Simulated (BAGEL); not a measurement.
# CH2BrF (bromofluoromethane) at HF/3-21G (density fitting with qzvpp-jkfit)

Aim: the energy change on altering one bond length of CH2BrF (bromofluoromethane) at HF/3-21G (density fitting with qzvpp-jkfit), from 2 runs. 

The calculation is run with BAGEL 1.2.2.

29 further runs of the same task are left out: 4 that didn't finish, 25 set aside as unsound or not needed.

## Step 1: The system as given

CH2BrF has 5 atoms, charge 0, and is taken as a singlet. SMILES: `FCBr`. Geometry: relaxed at PBE0-D4/def2-TZVP.

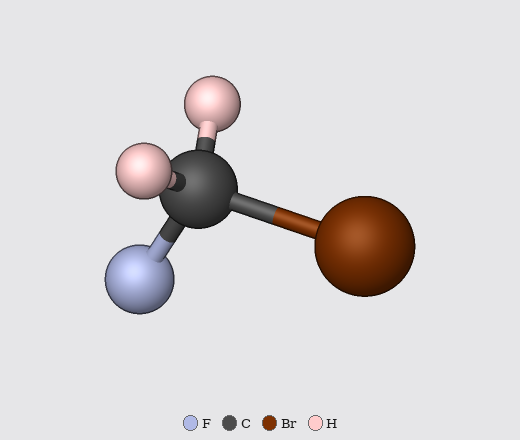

The structure, seen from a chosen angle (fluorine light blue, carbon dark grey, bromine brown, hydrogen pink).

## Step 2: The energy at HF/3-21G (density fitting with qzvpp-jkfit)

Input file input.json:

```json
{ "bagel" : [

{
  "title" : "molecule",
  "basis" : "3-21g",
  "df_basis" : "qzvpp-jkfit",
  "angstrom" : true,
  "geometry" : [
    { "atom" : "F", "xyz" : [       0.686900,       1.170700,       0.163000 ] },
    { "atom" : "C", "xyz" : [       0.150000,      -0.066700,       0.076600 ] },
    { "atom" : "Br", "xyz" : [      -1.544900,      -0.012500,      -0.855200 ] },
    { "atom" : "H", "xyz" : [       0.807700,      -0.713600,      -0.500400 ] },
    { "atom" : "H", "xyz" : [      -0.049700,      -0.451500,       1.074600 ] }
  ]
},

{ "title" : "hf" },

{ "title" : "print", "file" : "orbitals.molden", "orbitals" : true }

]}
```

Command:

```bash
BAGEL_NUM_THREADS=1 BAGEL input.json > input.out
```

Standard output:

```text
* using 1 threads per process

  ===============================================================
  ===============================================================

  *** Geometry ***

  { "atom" : "F", "xyz" : [      1.298053,      2.212302,      0.308025 ] },
  { "atom" : "C", "xyz" : [      0.283459,     -0.126045,      0.144753 ] },
  { "atom" : "Br", "xyz" : [     -2.919438,     -0.023622,     -1.616094 ] },
  { "atom" : "H", "xyz" : [      1.526332,     -1.348509,     -0.945619 ] },
  { "atom" : "H", "xyz" : [     -0.093919,     -0.853211,      2.030700 ] },

  Number of auxiliary basis functions:      454

  Since a DF basis is specified, we compute 2- and 3-index integrals:
    o Being stored without compression. Storage requirement is 0.007 GB

  Number of basis functions:       44
  Number of electrons      :       52

    * METHOD: MOLECULE                             0.24

  *** RHF ***

  === Nuclear Repulsion ===
   165.5999501159

      * DIIS with orbital gradients will be used.

  === RHF iteration (3-21g) ===
      0      -2697.66284350          0.02142568           0.04
      1      -2697.72233377          0.01264129           0.04
      2      -2697.74254836          0.00131637           0.04
      3      -2697.74311238          0.00025653           0.04
      4      -2697.74314263          0.00011070           0.04
      5      -2697.74314677          0.00002091           0.04
      6      -2697.74314697          0.00000424           0.04
      7      -2697.74314698          0.00000089           0.04
      8      -2697.74314698          0.00000019           0.04
      9      -2697.74314698          0.00000007           0.04
     10      -2697.74314698          0.00000002           0.04
     11      -2697.74314698          0.00000001           0.04
    * SCF iteration converged.

    * Permanent dipole moment:
           (   -0.289758,     0.783094,    -0.288065) a.u.

    * METHOD: HF                                   0.66

    * METHOD: PRINT                                0.00

  ===============================================================
```

Run time: 1.2 s. Hardware: 1 thread of Intel Xeon Platinum 8259CL at 2.50GHz (Skylake/Cascade Lake), shared host.

## Step 3: The distorted shape at the same level

Input file hf.json:

```json
{ "bagel": [

{
  "title": "molecule",
  "basis": "3-21g",
  "df_basis": "qzvpp-jkfit",
  "angstrom": true,
  "geometry": [
    { "atom": "F", "xyz": [       0.358027,       1.494173,       0.451521 ] },
    { "atom": "C", "xyz": [      -0.178873,       0.256773,       0.365121 ] },
    { "atom": "Br", "xyz": [      -1.873773,       0.310973,      -0.566679 ] },
    { "atom": "H", "xyz": [       0.807700,      -0.713600,      -0.500400 ] },
    { "atom": "H", "xyz": [      -0.378573,      -0.128027,       1.363121 ] }
  ]
},

{ "title": "hf", "charge": 0 },

{ "title": "print", "file": "orbitals.molden", "orbitals": true }

]}
```

Command:

```bash
BAGEL_NUM_THREADS=1 BAGEL hf.json > hf.out
```

Standard output:

```text
* using 1 threads per process

  ===============================================================
  ===============================================================

  *** Geometry ***

  { "atom" : "F", "xyz" : [      0.676573,      2.823578,      0.853251 ] },
  { "atom" : "C", "xyz" : [     -0.338021,      0.485231,      0.689979 ] },
  { "atom" : "Br", "xyz" : [     -3.540918,      0.587654,     -1.070868 ] },
  { "atom" : "H", "xyz" : [      1.526332,     -1.348509,     -0.945619 ] },
  { "atom" : "H", "xyz" : [     -0.715399,     -0.241936,      2.575925 ] },

  Number of auxiliary basis functions:      454

  Since a DF basis is specified, we compute 2- and 3-index integrals:
    o Being stored without compression. Storage requirement is 0.007 GB

  Number of basis functions:       44
  Number of electrons      :       52

    * METHOD: MOLECULE                             0.20

  *** RHF ***

  === Nuclear Repulsion ===
   163.1174887309

      * DIIS with orbital gradients will be used.

  === RHF iteration (3-21g) ===
      0      -2697.56447119          0.02272212           0.04
      1      -2697.62818418          0.01448678           0.04
      2      -2697.65505984          0.00155535           0.05
      3      -2697.65605373          0.00032553           0.04
      4      -2697.65610908          0.00008201           0.04
      5      -2697.65611245          0.00002510           0.04
      6      -2697.65611266          0.00000748           0.04
      7      -2697.65611268          0.00000179           0.04
      8      -2697.65611268          0.00000063           0.04
      9      -2697.65611268          0.00000028           0.04
     10      -2697.65611268          0.00000008           0.05
     11      -2697.65611268          0.00000002           0.04
     12      -2697.65611268          0.00000001           0.04
    * SCF iteration converged.

    * Permanent dipole moment:
           (   -0.107368,     0.657251,    -0.336945) a.u.

    * METHOD: HF                                   0.71

    * METHOD: PRINT                                0.00

  ===============================================================
```

Run time: 1.2 s. Hardware: 1 thread of Intel Xeon Platinum 8259CL at 2.50GHz (Skylake/Cascade Lake), shared host.

## Step 4: Outcome

At HF/3-21G (density fitting with qzvpp-jkfit):

```
                                                         quantity           value
                                        first shape: total energy  -2697.74315 Eh
                                       first shape: dipole moment          2.25 D
                                         first shape: HOMO energy       -11.11 eV
                                         first shape: LUMO energy         4.36 eV
                                       first shape: HOMO–LUMO gap        15.46 eV
                                    distorted shape: total energy  -2697.65611 Eh
                                   distorted shape: dipole moment          1.90 D
                                     distorted shape: HOMO energy       -10.78 eV
                                     distorted shape: LUMO energy         3.03 eV
                                   distorted shape: HOMO–LUMO gap        13.81 eV
energy change with the C2–H4 bond stretched from 1.088 to 1.632 Å        2.368 eV
```

**Reading.** With the C2–H4 bond stretched from 1.088 to 1.632 Å the energy rises by 2.37 eV (55 kcal/mol). The first shape isn't relaxed at this level, so the change isn't measured from a minimum.
